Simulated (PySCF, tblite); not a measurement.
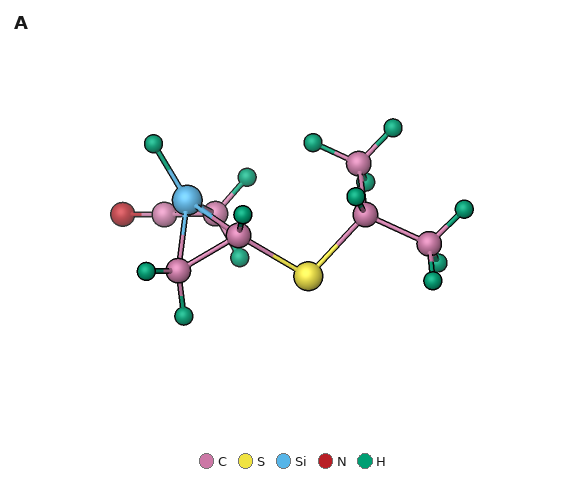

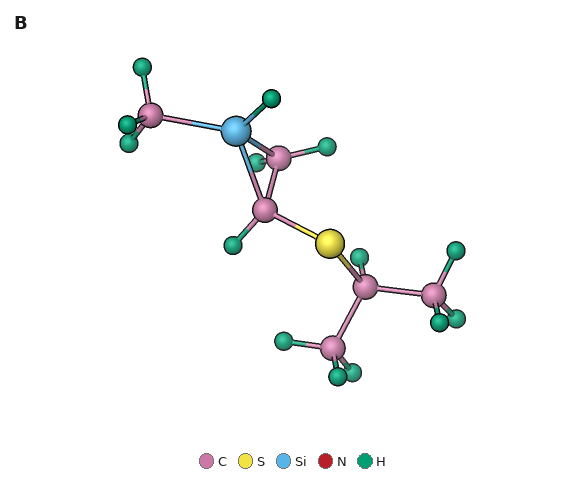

Two related species, optimised with GFN2-xTB; properties computed with PySCF 2.14.0. Both: charge 0, singlet.

Identify both.

A is C7H13NSSi (CC(C)S[C@@H]1C[Si@@H]1CC#N), B is C6H14SSi (CC(C)S[C@@H]1C[Si@H]1C).

Compare them. With PBE0/pcSseg-1: dipole moment (D), HOMO–LUMO gap (eV), HOMO energy (Kohn–Sham orbital) (eV), shielding of Si (ppm), Hirshfeld charge of Si (e), IAO charge of Si (e). With GFN2-xTB: mean Si–C length (Å), mean Si–H length (Å).

```
                            quantity      A      B
                   dipole moment (D)   4.70   1.99
                  HOMO–LUMO gap (eV)   6.12   6.64
HOMO energy (Kohn–Sham orbital) (eV)  −6.19  −6.06
               shielding of Si (ppm)  456.2  455.9
          Hirshfeld charge of Si (e)   0.35   0.34
                IAO charge of Si (e)   0.80   0.82
                mean Si–C length (Å)  1.895  1.889
                mean Si–H length (Å)  1.450  1.452
```

Each is one conformer, and GFN2-xTB frequency runs at these geometries show minima.

The geometry is semi-empirical. Around Si such bond lengths and angles can be off by a tenth of an ångström or more and by several degrees, and values that hang on the shape move with them.

Wall-clock times with 22 to 23 atoms in the input: PBE0/pcSseg-1 NMR shielding in PySCF (2 runs), 84 s to 2 min each. They ran on one thread of Arm Neoverse N1. The hosts were shared with other jobs.
